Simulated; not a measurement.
# Vibrational modes of GeCl₂

GeCl₂ (space group Pmmn, No. 59). The arrows show how the atoms move in one of the vibrations at the zone centre; half a period later all arrows turn round. Modes computed with PBEsol by linear response (a plane-wave cutoff of 420 eV and 6 × 4 × 4 k-points), at the computed lattice constants.

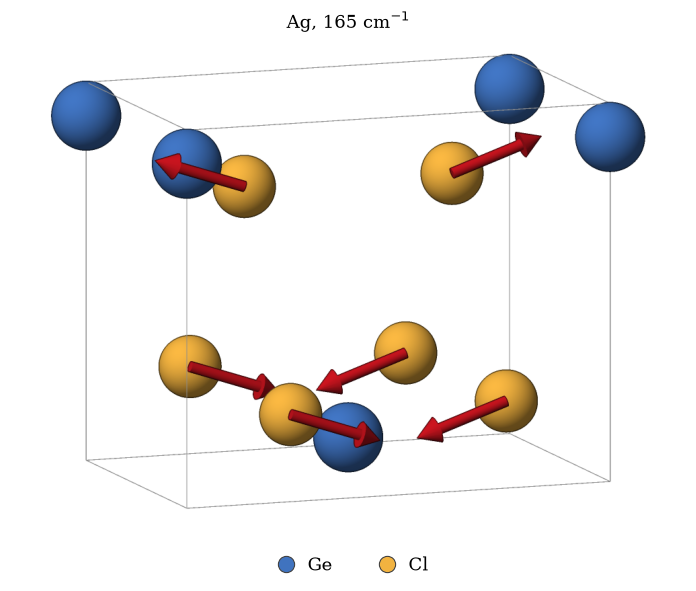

The Ag mode at 165 cm⁻¹: Cl has 100 % of the kinetic energy. It is seen in Raman scattering.

The structure was drawn up for calculations; no measured crystal of this kind stands behind it. Its layers are held together partly by dispersion forces, which PBEsol leaves out, so spacings and soft modes between them are uncertain.

Run time: 5.1 min on 4 threads of Arm Neoverse V2, shared host (DFPT phonons and Raman tensors, PBEsol, GeCl2, 6 atoms, k-mesh 6×4×4, cutoff 420 eV).
